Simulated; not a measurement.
# Dielectric response of BaF2 (110) films, part 4 of 4

How well do thin fluorite BaF2 (110) films screen a perpendicular field?

Plane-wave DFT, LDA, built-in PAW.

So far. Step 18 (Relaxing in the field, 27 atoms, units 9, field -0.05 …): The dipole is -0.127 e·Å, and the gap on the mesh 5.703 eV. Step 19 (Response with the atoms relaxed, 27 atoms, units 9): The induced dipole is that of a conductor 16.93 Å thick.

## (20) Electronic ε from the series

This step: plane-wave DFT, LDA, built-in PAW; permittivity from the thickness series, atoms held.

Each added layer adds t(1 − 1/ε) to the dipole term, so the slope against thickness gives ε without a choice of where the film ends.

This step gave:

| Quantity | Value |
| --- | --- |
| slope | 0.5924 |
| intercept of the fit | 1.517 Å |
| ε of the interior | 2.453 |

Equivalent conductor thickness against distance between the outer atoms:

```csv
distance between the outer atoms (Å),equivalent conductor thickness (Å)
6.09,5.12
10.25,7.60
16.50,11.3
```

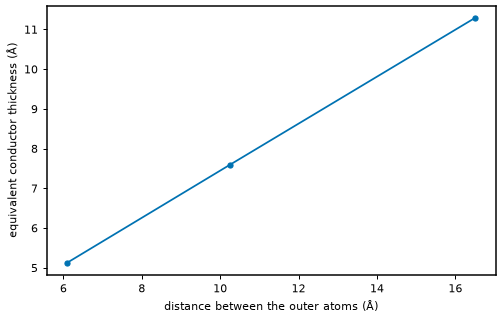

Equivalent conductor thickness, plotted against distance between the outer atoms.

By hand, from the thinnest and the thickest film: slope = (11.292 − 5.125) / (16.505 − 6.095) = 0.592, so ε = 1/(1 − 0.592) = 2.45.

## (21) Static ε from the series

This step: plane-wave DFT, LDA, built-in PAW; permittivity from the thickness series, atoms relaxed.

The same fit for the relaxed films. The nearer its slope lies to 1, the more ε hangs on small errors.

This step gave:

```
slope                : 0.8814
intercept of the fit : 2.382 Å
ε of the interior    : 8.434
```

The equivalent conductor thickness by distance between the outer atoms:

```csv
distance between the outer atoms (Å),equivalent conductor thickness (Å)
6.09,7.75
16.50,16.9
```

By hand, from the thinnest and the thickest film: slope = (16.929 − 7.754) / (16.504 − 6.095) = 0.881, so ε = 1/(1 − 0.881) = 8.44. One nm of such a film has the capacitance of 3.9/8.44 = 0.46 nm of SiO₂ (its equivalent oxide thickness).

## (22) The same run with other settings

This step: plane-wave DFT, LDA, built-in PAW.

System of this step: BaF2 (110), 4 units. The cell holds 12 atoms: 4 Ba and 8 F. Cell: a = 4.384 Å, b = 6.200 Å, c = 24.576 Å, α = 90.0°, β = 90.0°, γ = 90.0°. It derives from BaF2 (fluorite BaF2). Vacuum lies along c.

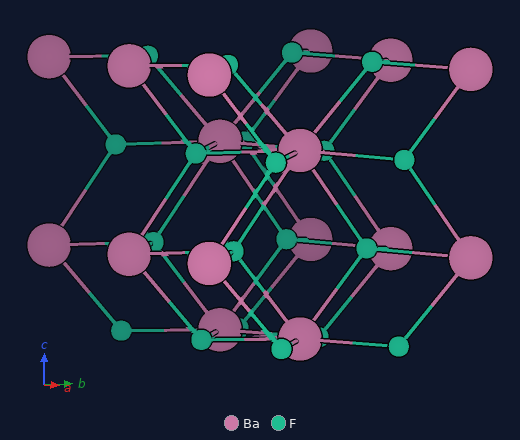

The cell of this step (barium pink, fluorine teal). 2×1×1 cells are drawn. Some periodic images of atoms are drawn too.

A run with a changed input: it repeats the earlier run at 0.05 V/Å, 4 units with scf.occupations.method from fixed to fermi_dirac and scf.occupations.width to 0.01.

Contents of input.yaml:

```yaml
crystal:
  lattice:
    - [4.38406204, 0.0, 0.0]
    - [0.0, 6.2, 0.0]
    - [0.0, 0.0, 24.576093065]
  atoms:
    - { symbol: Ba, position: [0.5, 0.5, 0.37975614] }
    - { symbol: F, position: [0.0, 0.7244609418, 0.3759930626] }
    - { symbol: F, position: [0.0, 0.2755390582, 0.3759930626] }
    - { symbol: Ba, position: [0.0, 0.0, 0.4532298743] }
    - { symbol: F, position: [0.5, 0.2459216803, 0.4587438223] }
    - { symbol: F, position: [0.5, 0.7540783197, 0.4587438223] }
    - { symbol: Ba, position: [0.5, 0.5, 0.5467700693] }
    - { symbol: F, position: [0.0, 0.7459215684, 0.5412561918] }
    - { symbol: F, position: [0.0, 0.2540784316, 0.5412561918] }
    - { symbol: Ba, position: [0.0, 0.0, 0.6202438569] }
    - { symbol: F, position: [0.5, 0.2244621537, 0.624006953] }
    - { symbol: F, position: [0.5, 0.7755378463, 0.624006953] }
kpoints:
  mp_grid: { grid: [6, 4, 1] }
hamiltonian:
  xc: lda
scf:
  occupations: { method: fermi_dirac, width: 0.01 }
  convergence: { dr2_threshold: 1.0e-10 }
efield:
  axis: 3
  dipole_correction: true
  ramp_position: 0.97
  ramp_width: 0.06
  amplitude: 0.05
output:
  write_potential: true
  write_density: true
  volumetric_format: npy
```

Started as:

```sh
dft run input.yaml --threads 4 --pin off --max-ram 12288MiB --backend cpu --events-out ev --progress --plain --runs-dir out
```

Numbers of over 12 decimals in the logs are rounded to 6 here.

What it wrote:

```text
[...]
Crystal: 12 atoms, lattice volume = 668.007 Å³
Basis set: ecut = 420 eV, 13069 PW (Γ)
Bands: 60, of which v1, the nominal top of the filled ones, is band 48 counted from 1 (47 counted from 0)
Symmetry: 4 space group operations
k-points: 12 of 24
[...]
SCF iter   1: F=—  HF=-29499.585687 eV  |F-HF|=—  |Δ(HF+E_count)|=         —  Δρ=5.45e-2  dr2=2.38e1  ethr=3.10e-3  p=0.069 e·Å  D=1.88e-2 V/Å  ΔV_dip=-0.46 eV  dr2_dipole=5.74e-4  V_vac-E_F(+/−)=9.84/9.18 eV  ⟨swp⟩=14.5  Hψ=4782  notcnv=0  defer=11
[...]
SCF iter  12: F=-29491.484642 eV  HF=-29491.484642 eV  |F-HF|=7.28e-12  |Δ(HF+E_count)|=  6.18e-11  Δρ=6.98e-8  dr2=1.82e-11  ethr=1.00e-12  p=0.038 e·Å  D=1.04e-2 V/Å  ΔV_dip=-0.26 eV  dr2_dipole=3.93e-15  V_vac-E_F(+/−)=4.32/3.45 eV  ⟨swp⟩=25.5  Hψ=4684  notcnv=0
SCF 1 converged in 12 iterations: F = -29491.484642 eV  dr2 = 1.82e-11
[...]
SCF converged after 12 iterations
Free energy (F): -29491.484642 eV
[...]
Internal energy: -29491.484642 eV  (E = F + TS)
E sigma→0 (E₀):  -29491.484642 eV
Fermi energy:    -0.416455 eV
Dipole field:    D = 0.010427 V/Å  (p = 0.038494 e·Å, saw-weighted, corrected)
Work function:   not extracted (applied field tilts the vacuum); planar V_es + V_field profile in the machine report
[...]
--- Band table (eV; the first three rows and the last of 12) ---
  k-point 0: bands = [... 44 lower, -3.4887, -3.4032, -3.3692, -3.2889, 2.4399, 2.7716, 3.4386, 3.6595, ... 8 higher]
  k-point 1: bands = [... 44 lower, -3.4580, -3.4319, -3.3395, -3.3233, 2.7218, 3.0216, 3.7109, 3.8138, ... 8 higher]
  k-point 2: bands = [... 44 lower, -3.4323, -3.4240, -3.3264, -3.3140, 3.2133, 3.4750, 3.6388, 3.8936, ... 8 higher]
  k-point 11: bands = [... 44 lower, -3.6241, -3.5776, -3.4936, -3.3972, 3.8827, 3.9005, 4.4239, 4.4638, ... 8 higher]
```

Wall time 22 s (4 threads of Arm Neoverse V1, shared host); peak memory 1.3 GiB.

This step gave:

| Quantity | Value |
| --- | --- |
| gap on the k-mesh | 5.729 eV |
| dipole along the normal | 0.03849 e·Å |

```
                     quantity  this run  earlier run  difference
dipole along the normal (e·Å)   0.03849      0.03849      4.9e-7
       gap on the k-mesh (eV)     5.729        5.729     -3.9e-6
```

Nothing in the table moves by 0.01 in its unit (for the dipole 0.5 % and 5e-5 e·Å).

## (23) A changed input: scf.occupations.method = "tetrahedron"

Another changed input: it repeats the earlier run at 0.05 V/Å, 4 units with scf.occupations.method from fixed to tetrahedron.

input.yaml, as its differences from that of step 22:

```diff
@@ -23,3 +23,3 @@
 scf:
-  occupations: { method: fermi_dirac, width: 0.01 }
+  occupations: { method: tetrahedron }
   convergence: { dr2_threshold: 1.0e-10 }
```

What it wrote:

```text
band count auto-derived: 61 (N_el = 96.0; filled up to band 48; 60 by the electrons, moments and atoms)
[...]
Crystal: 12 atoms, lattice volume = 668.007 Å³
Basis set: ecut = 420 eV, 13069 PW (Γ)
Bands: 61, of which v1, the nominal top of the filled ones, is band 48 counted from 1 (47 counted from 0)
Symmetry: 4 space group operations
k-points: 12 of 24
[...]
SCF iter   1: F=—  HF=-29499.586519 eV  |F-HF|=—  |Δ(HF+E_count)|=         —  Δρ=5.44e-2  dr2=2.38e1  ethr=3.10e-3  p=0.069 e·Å  D=1.88e-2 V/Å  ΔV_dip=-0.46 eV  dr2_dipole=5.74e-4  V_vac-E_F(+/−)=14.16/13.50 eV  ⟨swp⟩=12.9  Hψ=4772  notcnv=0  defer=8
[...]
SCF iter  13: F=-29491.484642 eV  HF=-29491.484642 eV  |F-HF|=2.55e-11  |Δ(HF+E_count)|=  3.27e-11  Δρ=4.65e-8  dr2=9.03e-12  ethr=1.00e-12  p=0.038 e·Å  D=1.04e-2 V/Å  ΔV_dip=-0.26 eV  dr2_dipole=2.15e-18  V_vac-E_F(+/−)=7.19/6.32 eV  ⟨swp⟩=3.0  Hψ=1513  notcnv=0
SCF 1 converged in 13 iterations: F = -29491.484642 eV  dr2 = 9.03e-12
[...]
SCF converged after 13 iterations
[...]
Free energy (F): -29491.484642 eV
[...]
Internal energy: -29491.484642 eV  (E = F + TS)
E sigma→0 (E₀):  -29491.484642 eV
Fermi energy:    -3.288881 eV
Dipole field:    D = 0.010427 V/Å  (p = 0.038494 e·Å, saw-weighted, corrected)
Work function:   not extracted (applied field tilts the vacuum); planar V_es + V_field profile in the machine report
[...]
--- Band table (eV; the first three rows and the last of 12) ---
  k-point 0: bands = [... 44 lower, -3.4887, -3.4032, -3.3692, -3.2889, 2.4399, 2.7716, 3.4386, 3.6595, ... 9 higher]
  k-point 1: bands = [... 44 lower, -3.4580, -3.4319, -3.3395, -3.3233, 2.7218, 3.0216, 3.7109, 3.8138, ... 9 higher]
  k-point 2: bands = [... 44 lower, -3.4323, -3.4240, -3.3264, -3.3140, 3.2133, 3.4750, 3.6388, 3.8936, ... 9 higher]
  k-point 11: bands = [... 44 lower, -3.6241, -3.5776, -3.4936, -3.3972, 3.8827, 3.9005, 4.4239, 4.4638, ... 9 higher]
```

Wall time 21 s (4 threads); peak memory 1.3 GiB; 82 s of CPU time.

| quantity | this run | earlier run | difference |
| --- | --- | --- | --- |
| dipole along the normal (e·Å) | 0.03849 | 0.03849 | 5.9e-7 |
| gap on the k-mesh (eV) | 5.729 | 5.729 | -1.6e-7 |

Nothing in the table moves by 0.01 in its unit (for the dipole 0.5 % and 5e-5 e·Å). The run took 13 SCF cycles against 12.

## (24) Summary of results

```yaml
electronic_eps_from_the_thickness_series: 2.45
static_eps_from_the_thickness_series: 8.43
local_electronic_eps_middle_of_9_units: 2.44
```

What this shows: The films give an electronic ε of 2.45 and a static ε of 8.43. The slope of the series and the field inside the thickest film give 2.45 and 2.44, in agreement. Ions raise ε from 2.45 to 8.43. The static value rests on two thicknesses alone. The in-plane lattice constants are held at typed bulk values. Semilocal functionals tend to overestimate the electronic ε a little.

[Logs are printed without paths, hosts, clocks, repeated set-up lines and the standing remarks that a program may print on its own settings, such as how far it seeks lower states.]

[Hosts, paths, dates, database ids (printed as entryN), source tags and the programs' standing remarks are cut or masked in the printed files.]

[Maps of the electrostatic potential energy from the program leave out the sawtooth potential of an applied field or a dipole correction, so their vacuum need not be flat; planar profiles and work functions include it.]
